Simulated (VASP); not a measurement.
## Geometry relaxation, with input and output: MoN2 (part 1 of 3)

MoN2 (R3m, 3 atoms in the cell), computed with Kohn-Sham DFT of a periodic cell, PBE, VASP PAW PBE potentials, soft, no spin polarisation (VASP 6.6.1).

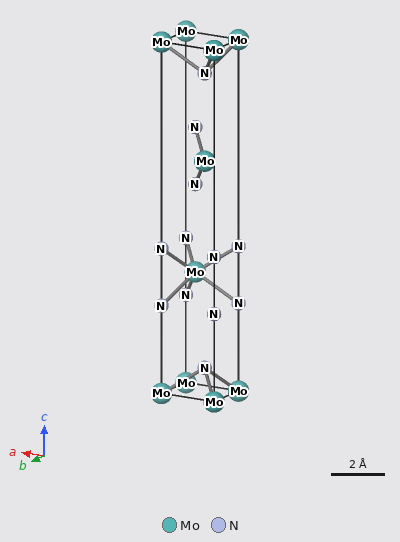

**Figure 1.** The structure as given in the input (ball-and-stick view of the cell 3 times as large as that of the calculation, set on its symmetry axes, seen at an oblique angle).

Key numbers

```tsv
quantity	value
outcome	converged
space group (tolerance 0.01 Å)	R3m (160)
electrons treated	24
free energy	−26.2349 eV
Fermi energy	7.271 eV
gap on the k-point mesh	none (metallic)
pressure	0.00 GPa
final volume	34.74 Å³
largest force (length of the vector) at the end	0.003 eV/Å
final cell	a = 4.783 Å, b = 4.783 Å, c = 4.783 Å, α = 36.55°, β = 36.55°, γ = 36.55°
hardware	1 thread of Intel Xeon @ 2.50GHz (Skylake/Cascade Lake), 64 GiB of memory available, shared host
wall time	1.8 min
peak memory	0.16 GiB
```

INCAR
```
ALGO = Normal ; EDIFF = 1E-7
EDIFFG = -0.005 ; ENCUT = 300
GGA = PE ; IBRION = 2
ISIF = 3 ; ISMEAR = 0
LASPH = T ; LCHARG = F
LREAL = F ; LWAVE = F
NELM = 80 ; NSW = 90
PREC = Accurate ; SIGMA = 0.03
```

KPOINTS
```
k-points
0
Gamma
  6 6 6
```

POSCAR
```
MoN2                                    
1.0
    1.4955660534      0.8634654596      4.4995186011
   -1.4955660534      0.8634654596      4.4995186011
   -0.0000000000     -1.7269309281      4.4995186009
  Mo              N             
     1     2
Direct
     0.9992922856096120    0.9992922856096120    0.9992922856089239
     0.2492268409556147    0.2492268409556147    0.2492268409558680
     0.4114808734347767    0.4114808734347767    0.4114808734352116
```

Run as:
```bash
cat potpaw_PBE.64/Mo_sv/POTCAR potpaw_PBE.64/N_s/POTCAR > POTCAR
mpirun -np 1 vasp_std > vasp.out
```

OSZICAR
```
N       E                     dE             d eps       ncg     rms          rms(c)
DAV:   1     0.119338394647E+03    0.11934E+03   -0.10385E+04  1056   0.100E+03
DAV:   2    -0.306470041151E+02   -0.14999E+03   -0.14839E+03  1352   0.350E+02
DAV:   3    -0.331187361311E+02   -0.24717E+01   -0.24705E+01  1160   0.448E+01
DAV:   4    -0.331332128730E+02   -0.14477E-01   -0.14472E-01  1392   0.341E+00
DAV:   5    -0.331333246697E+02   -0.11180E-03   -0.11179E-03  1168   0.251E-01    0.419E+01
DAV:   6    -0.328488237740E+02    0.28450E+00   -0.17748E+02  1304   0.708E+01    0.329E+01
DAV:   7    -0.263229921281E+02    0.65258E+01   -0.53791E+01  1088   0.445E+01    0.142E+01
DAV:   8    -0.262618101092E+02    0.61182E-01   -0.16827E+00  1192   0.108E+01    0.417E+00
DAV:   9    -0.262683074360E+02   -0.64973E-02   -0.84533E-01  1536   0.627E+00    0.180E+00
DAV:  10    -0.262334374492E+02    0.34870E-01   -0.24337E-01  1440   0.356E+00    0.635E-01
DAV:  11    -0.262338768869E+02   -0.43944E-03   -0.96776E-03  1024   0.878E-01    0.225E-01
DAV:  12    -0.262338337495E+02    0.43137E-04   -0.41804E-04  1312   0.157E-01    0.106E-01
DAV:  13    -0.262338308817E+02    0.28678E-05   -0.99983E-05  1376   0.751E-02    0.381E-02
DAV:  14    -0.262338370995E+02   -0.62179E-05   -0.88676E-06  1096   0.266E-02    0.828E-03
DAV:  15    -0.262338371128E+02   -0.13205E-07   -0.30645E-07  1344   0.497E-03
   1 F= -.26233837E+02 E0= -.26233260E+02  d E =-.262338E+02
       N       E                     dE             d eps       ncg     rms          rms(c)
DAV:   1    -0.262437029444E+02   -0.98658E-02   -0.37852E-01  1024   0.683E+00    0.134E+00
DAV:   2    -0.262360135848E+02    0.76894E-02   -0.29459E-02  1040   0.161E+00    0.395E-01
DAV:   3    -0.262348772059E+02    0.11364E-02   -0.19685E-02  1192   0.834E-01    0.324E-01
DAV:   4    -0.262339238369E+02    0.95337E-03   -0.67480E-03  1048   0.550E-01    0.917E-02
DAV:   5    -0.262339111866E+02    0.12650E-04   -0.13733E-04  1328   0.968E-02    0.424E-02
DAV:   6    -0.262339080452E+02    0.31414E-05   -0.35146E-05  1344   0.484E-02    0.158E-02
DAV:   7    -0.262339066488E+02    0.13963E-05   -0.10143E-05  1368   0.241E-02    0.107E-02
DAV:   8    -0.262339064216E+02    0.22722E-06   -0.53605E-07   992   0.611E-03    0.747E-03
DAV:   9    -0.262339061618E+02    0.25979E-06   -0.12629E-07   512   0.273E-03    0.161E-03
DAV:  10    -0.262339061704E+02   -0.86188E-08   -0.22788E-08   512   0.140E-03
   2 F= -.26233906E+02 E0= -.26233285E+02  d E =-.690577E-04
       N       E                     dE             d eps       ncg     rms          rms(c)
DAV:   1    -0.262366207415E+02   -0.27146E-02   -0.88168E-02  1024   0.329E+00    0.654E-01
DAV:   2    -0.262348085015E+02    0.18122E-02   -0.65181E-03  1048   0.768E-01    0.188E-01
DAV:   3    -0.262345485898E+02    0.25991E-03   -0.42572E-03  1200   0.395E-01    0.149E-01
DAV:   4    -0.262343413805E+02    0.20721E-03   -0.14094E-03  1064   0.252E-01    0.452E-02
DAV:   5    -0.262343439786E+02   -0.25981E-05   -0.25396E-05  1360   0.459E-02    0.210E-02
DAV:   6    -0.262343460703E+02   -0.20916E-05   -0.92873E-06  1376   0.230E-02    0.816E-03
DAV:   7    -0.262343462114E+02   -0.14118E-06   -0.26949E-06  1352   0.126E-02    0.555E-03
DAV:   8    -0.262343465179E+02   -0.30646E-06   -0.17240E-07   768   0.322E-03    0.325E-03
DAV:   9    -0.262343466268E+02   -0.10890E-06   -0.52132E-08   512   0.143E-03    0.543E-04
DAV:  10    -0.262343466286E+02   -0.17571E-08   -0.96412E-09   512   0.930E-04
   3 F= -.26234347E+02 E0= -.26233753E+02  d E =-.509516E-03
       N       E                     dE             d eps       ncg     rms          rms(c)
DAV:   1    -0.262383531299E+02   -0.40065E-02   -0.12551E-01  1024   0.355E+00    0.487E-01
DAV:   2    -0.262366925642E+02    0.16606E-02   -0.44179E-02  1032   0.140E+00    0.469E-01
DAV:   3    -0.262348660723E+02    0.18265E-02   -0.14850E-02  1032   0.721E-01    0.133E-01
DAV:   4    -0.262345988400E+02    0.26723E-03   -0.15940E-03  1192   0.303E-01    0.385E-02
DAV:   5    -0.262346003545E+02   -0.15145E-05   -0.33791E-05  1240   0.548E-02    0.254E-02
DAV:   6    -0.262346018494E+02   -0.14950E-05   -0.12849E-05  1344   0.284E-02    0.119E-02
DAV:   7    -0.262346025874E+02   -0.73793E-06   -0.81666E-06  1424   0.213E-02    0.384E-03
DAV:   8    -0.262346025625E+02    0.24855E-07   -0.12861E-06  1304   0.919E-03    0.230E-03
DAV:   9    -0.262346026150E+02   -0.52436E-07   -0.65825E-08   512   0.214E-03
   4 F= -.26234603E+02 E0= -.26233934E+02  d E =-.255986E-03
       N       E                     dE             d eps       ncg     rms          rms(c)
DAV:   1    -0.262347624126E+02   -0.15985E-03   -0.47560E-03  1024   0.691E-01    0.952E-02
DAV:   2    -0.262347079650E+02    0.54448E-04   -0.18240E-03  1032   0.282E-01    0.932E-02
DAV:   3    -0.262346275747E+02    0.80390E-04   -0.56899E-04  1032   0.142E-01    0.245E-02
DAV:   4    -0.262346189920E+02    0.85827E-05   -0.48896E-05  1216   0.562E-02    0.990E-03
DAV:   5    -0.262346186695E+02    0.32246E-06   -0.21494E-06  1304   0.122E-02    0.646E-03
DAV:   6    -0.262346184880E+02    0.18151E-06   -0.47904E-07   944   0.542E-03    0.344E-03
DAV:   7    -0.262346182328E+02    0.25519E-06   -0.24697E-07   672   0.422E-03    0.914E-04
DAV:   8    -0.262346182295E+02    0.33006E-08   -0.34586E-08   512   0.191E-03
   5 F= -.26234618E+02 E0= -.26233969E+02  d E =-.271601E-03
       N       E                     dE             d eps       ncg     rms          rms(c)
DAV:   1    -0.262352388917E+02   -0.62066E-03   -0.49232E-02  1024   0.234E+00    0.164E-01
DAV:   2    -0.262350474627E+02    0.19143E-03   -0.69805E-03  1272   0.625E-01    0.178E-01
DAV:   3    -0.262347908629E+02    0.25660E-03   -0.19562E-03  1120   0.266E-01    0.460E-02
DAV:   4    -0.262347570352E+02    0.33828E-04   -0.19366E-04  1168   0.110E-01    0.278E-02
DAV:   5    -0.262347581293E+02   -0.10941E-05   -0.63399E-06  1160   0.230E-02    0.162E-02
DAV:   6    -0.262347589795E+02   -0.85027E-06   -0.51170E-06  1408   0.171E-02    0.719E-03
DAV:   7    -0.262347589928E+02   -0.13210E-07   -0.26768E-06  1376   0.119E-02    0.126E-03
DAV:   8    -0.262347589229E+02    0.69846E-07   -0.11100E-07   528   0.265E-03
   6 F= -.26234759E+02 E0= -.26234079E+02  d E =-.140693E-03
       N       E                     dE             d eps       ncg     rms          rms(c)
DAV:   1    -0.262351227105E+02   -0.36372E-03   -0.33645E-02  1024   0.194E+00    0.136E-01
DAV:   2    -0.262349932871E+02    0.12942E-03   -0.47486E-03  1272   0.517E-01    0.147E-01
DAV:   3    -0.262348164837E+02    0.17680E-03   -0.13403E-03  1128   0.220E-01    0.379E-02
DAV:   4    -0.262347936124E+02    0.22871E-04   -0.13148E-04  1176   0.913E-02    0.231E-02
DAV:   5    -0.262347945045E+02   -0.89204E-06   -0.48538E-06  1184   0.197E-02    0.134E-02
DAV:   6    -0.262347950863E+02   -0.58179E-06   -0.40451E-06  1400   0.151E-02    0.689E-03
DAV:   7    -0.262347951898E+02   -0.10357E-06   -0.17935E-06  1376   0.981E-03    0.982E-04
DAV:   8    -0.262347951397E+02    0.50149E-07   -0.72163E-08   528   0.213E-03
   7 F= -.26234795E+02 E0= -.26234078E+02  d E =-.176910E-03
       N       E                     dE             d eps       ncg     rms          rms(c)
DAV:   1    -0.262359904075E+02   -0.11952E-02   -0.38713E-02  1024   0.198E+00    0.290E-01
DAV:   2    -0.262354947198E+02    0.49569E-03   -0.13959E-02  1024   0.833E-01    0.255E-01
DAV:   3    -0.262349261070E+02    0.56861E-03   -0.44717E-03  1024   0.389E-01    0.490E-02
DAV:   4    -0.262348722497E+02    0.53857E-04   -0.36946E-04  1056   0.164E-01    0.378E-02
DAV:   5    -0.262348757611E+02   -0.35114E-05   -0.76936E-06  1328   0.272E-02    0.202E-02
DAV:   6    -0.262348780191E+02   -0.22580E-05   -0.66498E-06  1392   0.194E-02    0.505E-03
DAV:   7    -0.262348778168E+02    0.20225E-06   -0.25431E-06  1392   0.126E-02    0.258E-03
DAV:   8    -0.262348776370E+02    0.17984E-06   -0.16084E-07   576   0.331E-03    0.161E-03
DAV:   9    -0.262348776508E+02   -0.13782E-07   -0.14080E-08   512   0.102E-03
   8 F= -.26234878E+02 E0= -.26234157E+02  d E =-.825111E-04
       N       E                     dE             d eps       ncg     rms          rms(c)
DAV:   1    -0.262364367056E+02   -0.15591E-02   -0.53107E-02  1024   0.232E+00    0.340E-01
DAV:   2    -0.262357676407E+02    0.66906E-03   -0.19124E-02  1024   0.976E-01    0.300E-01
DAV:   3    -0.262349796134E+02    0.78803E-03   -0.62090E-03  1024   0.458E-01    0.584E-02
DAV:   4    -0.262349037731E+02    0.75840E-04   -0.52031E-04  1064   0.193E-01    0.443E-02
DAV:   5    -0.262349082413E+02   -0.44682E-05   -0.97766E-06  1312   0.311E-02    0.232E-02
DAV:   6    -0.262349110100E+02   -0.27687E-05   -0.68991E-06  1376   0.201E-02    0.573E-03
DAV:   7    -0.262349106961E+02    0.31386E-06   -0.24262E-06  1376   0.122E-02    0.296E-03
DAV:   8    -0.262349104771E+02    0.21900E-06   -0.20330E-07   592   0.374E-03    0.169E-03
DAV:   9    -0.262349105029E+02   -0.25772E-07   -0.27992E-08   512   0.130E-03
   9 F= -.26234911E+02 E0= -.26234183E+02  d E =-.115363E-03
       N       E                     dE             d eps       ncg     rms          rms(c)
DAV:   1    -0.262350520627E+02   -0.14159E-03   -0.98037E-03  1024   0.903E-01    0.873E-02
DAV:   2    -0.262349980796E+02    0.53983E-04   -0.11842E-03  1112   0.236E-01    0.835E-02
DAV:   3    -0.262349528745E+02    0.45205E-04   -0.37304E-04  1072   0.117E-01    0.280E-02
DAV:   4    -0.262349445269E+02    0.83476E-05   -0.47867E-05  1160   0.505E-02    0.130E-02
DAV:   5    -0.262349448092E+02   -0.28233E-06   -0.16872E-06  1392   0.121E-02    0.722E-03
DAV:   6    -0.262349449698E+02   -0.16059E-06   -0.96805E-07  1112   0.718E-03    0.272E-03
DAV:   7    -0.262349449690E+02    0.79535E-09   -0.38466E-07   960   0.476E-03
  10 F= -.26234945E+02 E0= -.26234216E+02  d E =-.344661E-04
       N       E                     dE             d eps       ncg     rms          rms(c)
DAV:   1    -0.262349721471E+02   -0.27177E-04   -0.21898E-03  1024   0.427E-01    0.413E-02
DAV:   2    -0.262349598174E+02    0.12330E-04   -0.26681E-04  1112   0.112E-01    0.397E-02
DAV:   3    -0.262349497586E+02    0.10059E-04   -0.84152E-05  1072   0.554E-02    0.132E-02
DAV:   4    -0.262349479237E+02    0.18350E-05   -0.10521E-05  1176   0.238E-02    0.614E-03
DAV:   5    -0.262349480533E+02   -0.12969E-06   -0.36393E-07  1336   0.565E-03    0.345E-03
DAV:   6    -0.262349481229E+02   -0.69530E-07   -0.20369E-07   560   0.346E-03
  11 F= -.26234948E+02 E0= -.26234218E+02  d E =-.376200E-04
```

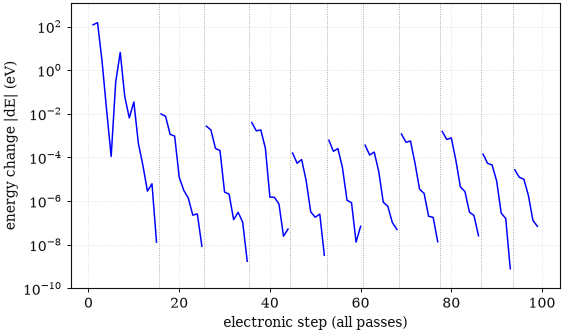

**Figure 2.** Convergence of the self-consistent field: energy change |dE| against the electronic step. Each stretch between dotted lines is the SCF of one geometry step of a relaxation. The 11 ionic steps take 6 to 15 electronic steps each. The density is held fixed in the first few steps, and dE rises again when its update begins.

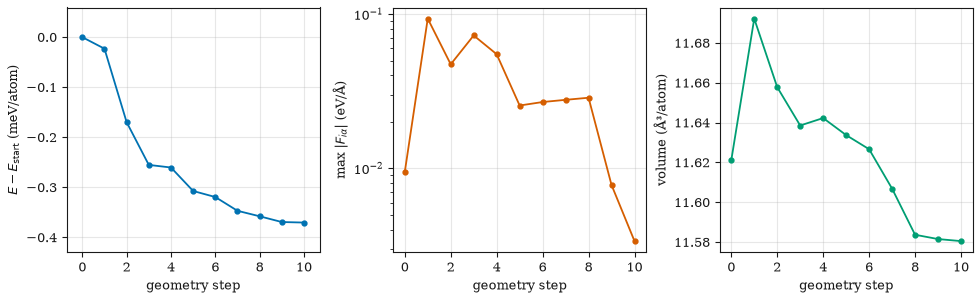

**Figure 3.** Progress of the relaxation, step by step (steps are counted from 0).

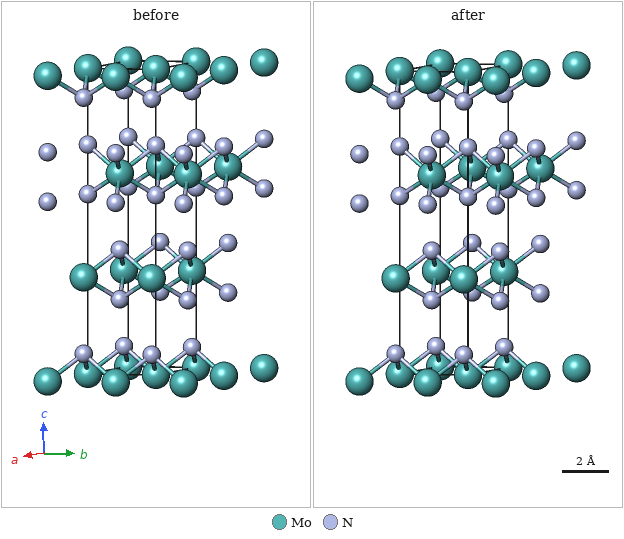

**Figure 4.** Before (left) and after (right) the relaxation, at one scale (ball-and-stick view of the cell 3 times as large as that of the calculation, set on its symmetry axes, repeated 2 × 2 × 1, seen at an oblique angle). N2 moves most relative to the cell: 0.007 Å. Largest moves by element: N 0.007 Å, Mo 0.004 Å. The drawn cell changes as follows: a = b 2.991 → 3.000 Å (+0.3 %), c 13.499 → 13.376 Å (−0.9 %); the volume changes by −0.3 %. Among the contacts that change: Mo1–N2 2.061 → 2.066 Å. The space group stays R3m (No. 160). After 10 geometry steps the energy has fallen by 0.4 meV per atom. Largest force component: 0.0095 eV/Å at the start, 0.0034 eV/Å at the end. (Atoms are counted from 1 in the order of the input.)

Parts of OUTCAR
```
EDIFF = 1E-7
   EDIFFG = -0.005
   ENCUT = 300
   GGA = PE
   IBRION = 2
   ISIF = 3
   ISMEAR = 0
   LASPH = T
   LREAL = F
   NELM = 80
   NSW = 90
   PREC = Accurate

 ion  position               nearest neighbor table
   1  0.999  0.999  0.999-   3 2.03   3 2.03   3 2.03   2 2.06   2 2.06   2 2.06
   2  0.249  0.249  0.249-   1 2.06   1 2.06   1 2.06   3 2.19
   3  0.411  0.411  0.411-   1 2.03   1 2.03   1 2.03   2 2.19

  LATTYP: Found a trigonal (rhomboedric) cell.
 ALAT       =     4.8195391960
 COS(alpha) =     0.8074115848

  Lattice vectors:

 A1 = (   1.4955660534,   0.8634654596,   4.4995186011)
 A2 = (  -1.4955660534,   0.8634654596,   4.4995186011)
 A3 = (   0.0000000000,  -1.7269309281,   4.4995186009)

Analysis of symmetry for initial positions (statically):
=====================================================================
 Subroutine PRICEL returns:
 Original cell was already a primitive cell.

 Routine SETGRP: Setting up the symmetry group for a
 trigonal (rhombohedral) supercell.

 Subroutine GETGRP returns: Found  6 space group operations
 (whereof  6 operations were pure point group operations)
 out of a pool of 12 trial point group operations.

The static configuration has the point symmetry C_3v.
```
